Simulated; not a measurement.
# Single-point calculation of TaN (part 1 of 3)

- system: TaN (P4/nmm, 4 atoms in the cell)
- method: DFT LDA+U, spin-orbit coupling, plane waves, PAW, Ueff = 7 eV on Ta atom 1 d; Ueff = 7 eV on Ta atom 2 d

The structure was built on a prototype by a generator; it need not be a known phase. It belongs to a series of runs on one base structure; here: canted directions held. Figures and captions count atoms from 1; the log counts them from 0 in places.

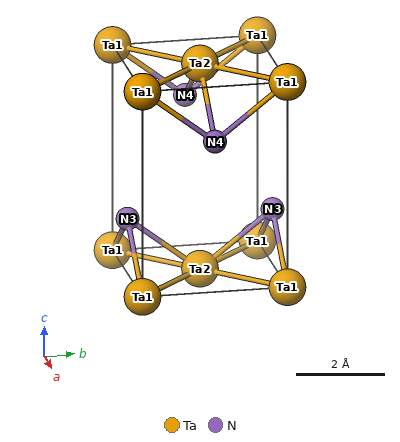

The input geometry (ball-and-stick view of the cell of the calculation, seen at an oblique angle; atoms are numbered from 1 in the order of the input). An atom can appear more than once, as a periodic image.

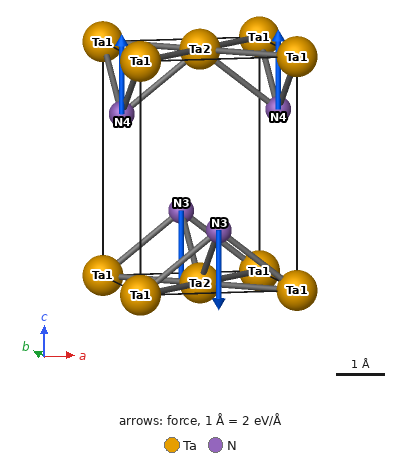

Forces on the atoms as blue arrows (ball-and-stick view of the cell of the calculation, seen slightly off an axis; atoms are numbered from 1 in the order of the input). The largest act on N3, N4 (3.40 eV/Å). The geometry is not a stationary point of this energy.

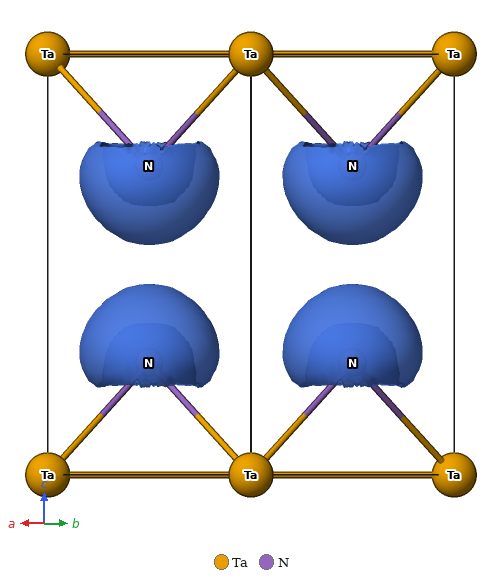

Isosurface of the electron localisation function at 0.8 (blue), seen along [110]. Core shells and regions of very low density are left out. Sticks mark near contacts. The outline is the cell set on symmetry axes. Profiles from the grid: Ta–N (2.16 Å): the ELF is about 0.20 at the midpoint; a polar contact without a shared pair, in a metal. Ta–Ta (2.40 Å): the ELF is about 0.30 at the midpoint; no localised pair between them. Core electrons are frozen (PAW), so the fields are smoothed inside the atomic spheres.

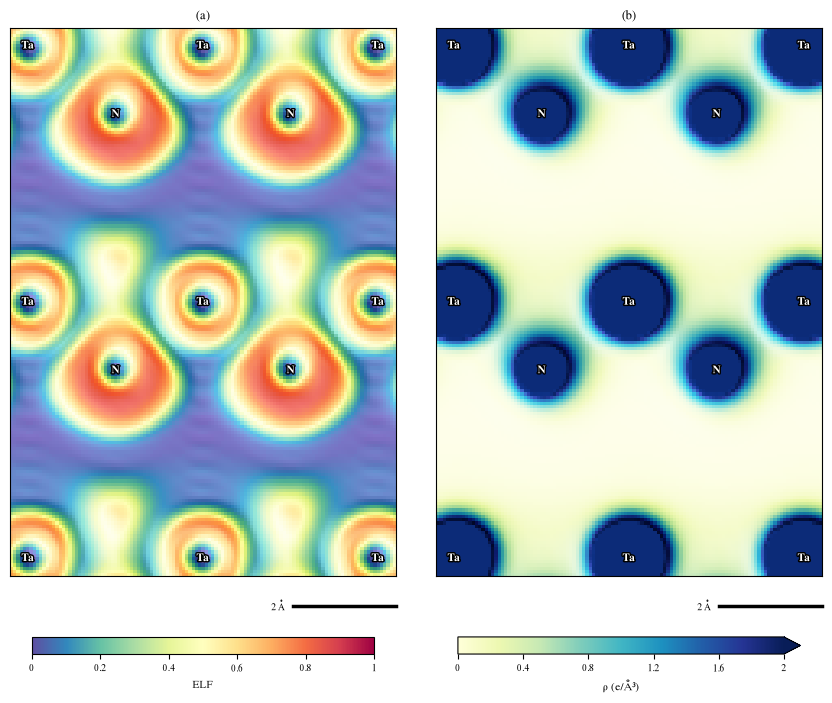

(a) electron localisation function; (b) valence charge density (pseudo) on the (010) plane of the conventional cell. Ta–N (2.16 Å): ρ at the midpoint is about 0.67 e/Å³; the ELF is about 0.20 at the midpoint (a polar contact without a shared pair, in a metal). Away from the nuclei the density in this plane falls to 0.02 e/Å³ at its lowest.5. The strong features right at Ta lie inside the PAW spheres (semicore, d or f shells) and say nothing about bonding.

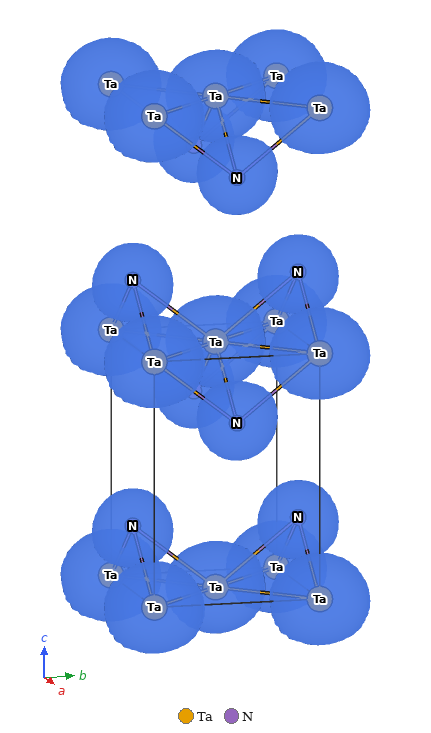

Isosurface of the valence charge density (pseudo) at 0.8 e/Å³ (blue), seen slightly off an axis. Sticks mark near contacts. The outline is the cell set on symmetry axes. At this value the density breaks into separate islands; it holds about 70 % of the electrons treated as valence (semicore included). It is pinched off along the Ta–N (2.16 Å) and Ta–Ta (2.40 Å) contacts. On the grid the lowest density along these lines, outside the cores, is 0.66 e/Å³ (Ta–N, 2.16 Å) and 0.67 e/Å³ (Ta–Ta, 2.40 Å).

The input that produced these results follows, with the program's output.

## Input file
```yaml
crystal:
  lattice:
    - [3.39912194, 0.0, 0.0]
    - [0.0, 3.39912194, 0.0]
    - [0.0, 0.0, 4.97696369]
  atoms:
    - { symbol: Ta, position: [0.0, 0.0, 0.0], spin: 2.0, spin_axis: [0.0, 0.0, 1.0] }
    - { symbol: Ta, position: [0.5, 0.5, 0.0], spin: 2.0, spin_axis: [1.0, 0.0, 0.0] }
    - { symbol: "N", position: [0.5, 0.0, 0.267] }
    - { symbol: "N", position: [0.0, 0.5, 0.733] }
basis:
  ecutwfc: 420
  ecutrho_ratio: 4
kpoints:
  mp_grid: { grid: [6, 6, 4] }
hamiltonian:
  xc: lda
  hubbard:
    sites:
      - { site: 0, l: d, u_eff: 7.0, starting_ns: [{ occupation_matrix: s0 }] }
      - { site: 1, l: d, u_eff: 7.0, starting_ns: [{ occupation_matrix: s1 }] }
    occupation_matrices:
      s0:
        spinor_matrix:
          - [[0.02, 0.0], [0.0, 0.0], [0.0, 0.0], [0.0, 0.0], [0.0, 0.0], [0.0, 0.0], [0.0, 0.0], [0.0, 0.0], [0.0, 0.0], [0.0, 0.0]]
          - [[0.0, 0.0], [0.02, 0.0], [0.0, 0.0], [0.0, 0.0], [0.0, 0.0], [0.0, 0.0], [0.0, 0.0], [0.0, 0.0], [0.0, 0.0], [0.0, 0.0]]
          - [[0.0, 0.0], [0.0, 0.0], [0.02, 0.0], [0.0, 0.0], [0.0, 0.0], [0.0, 0.0], [0.0, 0.0], [0.0, 0.0], [0.0, 0.0], [0.0, 0.0]]
          - [[0.0, 0.0], [0.0, 0.0], [0.0, 0.0], [0.97, 0.0], [0.0, 0.0], [0.0, 0.0], [0.0, 0.0], [0.0, 0.0], [0.0, 0.0], [0.0, 0.0]]
          - [[0.0, 0.0], [0.0, 0.0], [0.0, 0.0], [0.0, 0.0], [0.97, 0.0], [0.0, 0.0], [0.0, 0.0], [0.0, 0.0], [0.0, 0.0], [0.0, 0.0]]
          - [[0.0, 0.0], [0.0, 0.0], [0.0, 0.0], [0.0, 0.0], [0.0, 0.0], [0.02, 0.0], [0.0, 0.0], [0.0, 0.0], [0.0, 0.0], [0.0, 0.0]]
          - [[0.0, 0.0], [0.0, 0.0], [0.0, 0.0], [0.0, 0.0], [0.0, 0.0], [0.0, 0.0], [0.02, 0.0], [0.0, 0.0], [0.0, 0.0], [0.0, 0.0]]
          - [[0.0, 0.0], [0.0, 0.0], [0.0, 0.0], [0.0, 0.0], [0.0, 0.0], [0.0, 0.0], [0.0, 0.0], [0.02, 0.0], [0.0, 0.0], [0.0, 0.0]]
          - [[0.0, 0.0], [0.0, 0.0], [0.0, 0.0], [0.0, 0.0], [0.0, 0.0], [0.0, 0.0], [0.0, 0.0], [0.0, 0.0], [0.02, 0.0], [0.0, 0.0]]
          - [[0.0, 0.0], [0.0, 0.0], [0.0, 0.0], [0.0, 0.0], [0.0, 0.0], [0.0, 0.0], [0.0, 0.0], [0.0, 0.0], [0.0, 0.0], [0.02, 0.0]]
      s1:
        spinor_matrix:
          - [[0.02, 0.0], [0.0, 0.0], [0.0, 0.0], [0.0, 0.0], [0.0, 0.0], [0.0, 0.0], [0.0, 0.0], [0.0, 0.0], [0.0, 0.0], [0.0, 0.0]]
          - [[0.0, 0.0], [0.02, 0.0], [0.0, 0.0], [0.0, 0.0], [0.0, 0.0], [0.0, 0.0], [0.0, 0.0], [0.0, 0.0], [0.0, 0.0], [0.0, 0.0]]
          - [[0.0, 0.0], [0.0, 0.0], [0.02, 0.0], [0.0, 0.0], [0.0, 0.0], [0.0, 0.0], [0.0, 0.0], [0.0, 0.0], [0.0, 0.0], [0.0, 0.0]]
          - [[0.0, 0.0], [0.0, 0.0], [0.0, 0.0], [0.495, 0.0], [0.0, 0.0], [0.0, 0.0], [0.0, 0.0], [0.0, 0.0], [0.475, 0.0], [0.0, 0.0]]
          - [[0.0, 0.0], [0.0, 0.0], [0.0, 0.0], [0.0, 0.0], [0.495, 0.0], [0.0, 0.0], [0.0, 0.0], [0.0, 0.0], [0.0, 0.0], [0.475, 0.0]]
          - [[0.0, 0.0], [0.0, 0.0], [0.0, 0.0], [0.0, 0.0], [0.0, 0.0], [0.02, 0.0], [0.0, 0.0], [0.0, 0.0], [0.0, 0.0], [0.0, 0.0]]
          - [[0.0, 0.0], [0.0, 0.0], [0.0, 0.0], [0.0, 0.0], [0.0, 0.0], [0.0, 0.0], [0.02, 0.0], [0.0, 0.0], [0.0, 0.0], [0.0, 0.0]]
          - [[0.0, 0.0], [0.0, 0.0], [0.0, 0.0], [0.0, 0.0], [0.0, 0.0], [0.0, 0.0], [0.0, 0.0], [0.02, 0.0], [0.0, 0.0], [0.0, 0.0]]
          - [[0.0, 0.0], [0.0, 0.0], [0.0, 0.0], [0.475, 0.0], [0.0, 0.0], [0.0, 0.0], [0.0, 0.0], [0.0, 0.0], [0.495, 0.0], [0.0, 0.0]]
          - [[0.0, 0.0], [0.0, 0.0], [0.0, 0.0], [0.0, 0.0], [0.475, 0.0], [0.0, 0.0], [0.0, 0.0], [0.0, 0.0], [0.0, 0.0], [0.495, 0.0]]
    ns_hold: { iters: 8 }
scf:
  occupations: { method: gaussian, width: 0.05 }
  lower_state_search: "off"
  max_iter: 150
output:
  forces: true
  stress: true
  eigenvalues: true
  populations: true
  hubbard: { sites: [{ site: 0, l: d }, { site: 1, l: d }] }
  write_density: true
  write_potential: true
  elf: true
  volumetric_format: npy
magnetization:
  noncollinear: true
  spin_orbit: true
  spin_locking: { lock_directions: true }
```

Run as:
```bash
dft run input.yaml --threads 2 --pin off --max-ram 3072MiB --backend cpu --events-out ev --progress --plain --runs-dir out
```

## What the program printed
```
Warning: output.stress: scf.convergence.dr2_threshold = 1e-7 eV (the SCF's general default) is looser than the 4e-10 eV advised for a printed stress (1e-10 eV for each atom of the cell: 4). What an SCF threshold leaves in a stress goes as its square root, and in the free energy as the threshold itself, and one threshold admits the most on a small cell: of the crystals measured, under no hybrid functional and no lock of the moments, on runs that ended without the residual-converged pass, on stresses that held no estimate of that error, the worst erred by over 100 MPa in a component at 1e-7 eV an atom and by under 5 at 1e-10. Set scf.convergence.dr2_threshold to 4e-10 eV or tighter. The threshold is an SCF's pass mark: one that does not reach it within its budget of iterations ends unconverged, or closes short of it on a stop that the run arms, and scf.convergence.dr2_threshold's page says what that costs each kind of run
Warning: output.stress: the lock of the moments that magnetization.spin_locking holds to the close lets an SCF meet its threshold on dr2 anywhere within the lock's freeze window, and the stress can move with the moments there: no threshold on dr2 bounds that. The window is the square root of the freeze energy over magnetization.spin_locking.lambda. Set magnetization.spin_locking.freeze_energy_tol to 1e-7 of magnetization.spin_locking.lambda or tighter (1e-7 eV at magnetization.spin_locking.lambda's default), and hold the SCF's own gates tight with it: the threshold on dr2 and, on a non-collinear run, whose gate on the magnetisation can be let go, scf.convergence.magnetization_residual_energy_tol, under 2e-7 eV over the cell's volume in cubic angstroms (a run under these bars is not thereby shown to hold its stress)
Ta: projections on atomic orbitals take those of the free atom [Kr 4d10 4f14] 5s2 5p6 5d3 6s2, of charge +0.00 (hamiltonian.pseudopotentials.projection_atoms); the dataset's partial waves leave at most 1.2e-6 of an orbital's norm unspanned inside its sphere
N: projections on atomic orbitals take those of the free atom [He] 2s2 2p3, of charge +0.00 (hamiltonian.pseudopotentials.projection_atoms); the dataset's partial waves leave at most 3.0e-12 of an orbital's norm unspanned inside its sphere
Engine: dft, aarch64-unknown-linux-gnu
Pseudopotentials: kind: paw_fr
Pseudopotential: Ta, paw_fr, valence charge 13, recommended cutoff 420 eV (normal), Ta.paw#standard-fr
Pseudopotential: N, paw_fr, valence charge 5, recommended cutoff 420 eV (normal), N.paw#standard-fr
Functional definition: SPW92
  exchange = slater_x
  correlation = pw_c
Crystal: 4 atoms, lattice volume = 57.504 Å³
Basis set: ecut = 420 eV, 1109 PW (Γ)
Bands: 44, of which v1, the nominal top of the filled ones, is band 36 counted from 1 (35 counted from 0)
Symmetry: 1 space group operations + 1 with time reversal
Magnetic group: BNS 6.20 (UNI 27), of the structure as read, at distance tolerance 3.9e-5 Å
k-points: 84 of 144 (time reversal used)
Projection manifold: j_resolved (fully-relativistic pseudo-atomic orbitals)
Non-local potential: Ta, projectors of the file, l = 0: 3, l = 1: 4, l = 2: 4, l = 3: 2
Non-local potential: N, projectors of the file, l = 0: 2, l = 1: 4, l = 2: 2
PAW form: soft (Blöchl's): semilocal exchange-correlation on the pseudo side does not see the compensation charge
PAW frozen core: Ta, regenerated for the run's functional, and the local potential with it (the file was generated under x = pbe(κ = 0.804, μ = 0.2195149727645171), c = pbe(β = 0.06672455060314922))
PAW frozen core: N, regenerated for the run's functional, and the local potential with it (the file was generated under x = pbe(κ = 0.804, μ = 0.2195149727645171), c = pbe(β = 0.06672455060314922))
PAW one-centre angular grid: Ta, 590 points (default); XC on 64 Gauss nodes
PAW one-centre angular grid: N, 110 points (default); XC on 64 Gauss nodes
Initial density: superposition of atomic densities (chi_scale 0.1, normalization cell, long waves kept (reshape's long-wave potential 0.07 eV rms))
Starting moments: Σ|m| = 4 μB on 2 of 4 sites
Initial wavefunctions: pseudopotential atomic-orbital guess
Functional: x = slater, c = lda
```

Timing: the run behind this (4 atoms in its input) needed 5.9 min on 2 threads of Arm Neoverse N1, with a peak memory of 1 GiB. The host was shared, and the program was a development build.
